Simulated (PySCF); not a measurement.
# BNH4: frequency calculation

- system: BNH4
- method: RKS PBE0-D4/def2-TZVP, density fitting (PySCF 2.14.0)

The geometry comes from this level: PBE0-D4/def2-TZVP.

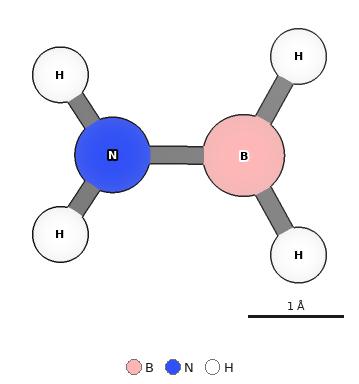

**Figure 1.** The input geometry (ball-and-stick view, seen on its broad side).

## Input file
```python
import json, numpy as np
from pyscf import gto, scf, dft, mp, cc
EV, BOHR = 27.211386245988, 0.529177210903
mol = gto.M(atom="""
B 0.365782 -0.352108 0.963082
N -0.279657 -0.699751 -0.211929
H 1.558001 -0.443250 1.019199
H -0.285441 0.030358 1.891811
H -1.277374 -0.647797 -0.328922
H 0.204111 -1.028490 -1.030169
""", basis="def2-tzvp", charge=0, spin=0, max_memory=8670, verbose=0)
def mean_field(mol, dm=None):
    mf = dft.RKS(mol, xc="pbe0").density_fit()
    mf.conv_tol = 1e-9; mf.grids.level = 4
    mf.kernel(dm0=dm)
    if not mf.converged: mf = mf.newton().run(mf.mo_coeff, mf.mo_occ)
    assert mf.converged
    return mf
def d4(mol):
    from pyscf.dispersion.dftd4 import DFTD4Dispersion
    real = gto.M(atom=[(mol.atom_pure_symbol(i), mol.atom_coord(i)) for i in range(6)], unit='B', charge=mol.charge, spin=None, basis='def2-svp', verbose=0)
    r = DFTD4Dispersion(real, xc="pbe0", atm=True).get_dispersion(grad=True); return r["energy"], r["gradient"]
def energy_and_gradient(mol, dm=None):
    mf = mean_field(mol, dm); e, g = d4(mol)
    return mf, (mf.e_tot + e) * EV, (mf.nuc_grad_method().kernel()[:6] + g) * EV / BOHR
out = {}
from pyscf.hessian import thermo
mf = mean_field(mol); n = mol.natm; h = mf.Hessian().kernel(); x0 = mol.atom_coords()
for i in range(n):
    for a in range(3):
        g = []
        for s in (1, -1):
            x = x0.copy(); x[i, a] += s * 0.005; g.append(d4(mol.set_geom_(x, unit='B', inplace=False))[1])
        h[i, :, a, :] += (g[0] - g[1]) / 0.01
for i in range(n): h[i, i] -= h[i].sum(0)  # translational sum rule: the analytic Hessian lacks the grid's response
w = thermo.harmonic_analysis(mol, h, imaginary_freq=False)['freq_wavenumber']; r = w[w > 0] * 1.239842e-4; T = [298.15, 498.15, 698.15, 898.15]
print("Vibrations: " + " ".join(f"{a:.2f}" for a in w) + f" cm⁻¹, zero-point energy {r.sum() / 2:.6f} eV")
A = [r.sum() / 2 + 8.617333e-5 * t * np.log(1 - np.exp(-r / 8.617333e-5 / t)).sum() for t in T]
out.update(energy=(mf.e_tot + d4(mol)[0]) * EV, converged=True, hessian=(h.transpose(0, 2, 1, 3).reshape(3 * n, -1) * EV / BOHR**2).round(5).tolist(), temperatures=T, free_energy=A)
out['s2'] = mf.spin_square()[0]; out['nelec'] = mol.nelec
print(f"Total energy {out['energy']:.6f} eV, <S^2> {out['s2']:.4f}")
json.dump(out, open("out.json", "w"), default=float)
```

Launched with:
```bash
OMP_NUM_THREADS=4 python run.py
```

## Log
```
Vibrations: 628.02 742.48 860.29 1010.15 1135.17 1153.26 1372.72 1645.14 2575.65 2657.42 3615.69 3709.80 cm⁻¹, zero-point energy 1.308391 eV
Total energy -2230.366118 eV, <S^2> 0.0000
```

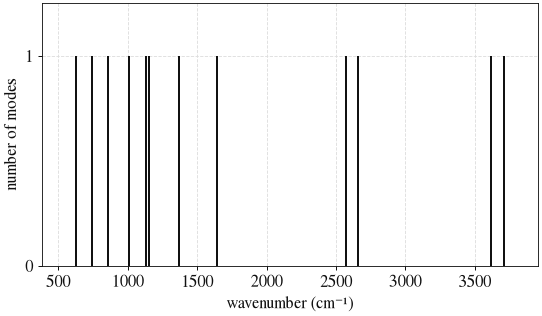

**Figure 2.** Harmonic vibrational wavenumbers from the force constants; neighbouring modes closer than 14 cm⁻¹ are counted in one stick. 12 modes from 628 to 3710 cm⁻¹, none imaginary.

## Results in brief

```tsv
quantity	value
outcome	converged
total energy	−2230.3661 eV
hardware	4 threads of Arm Neoverse V2, 23 GiB of memory available, shared host
wall time	28 s (CPU time 98 s)
peak memory	1.1 GiB
```
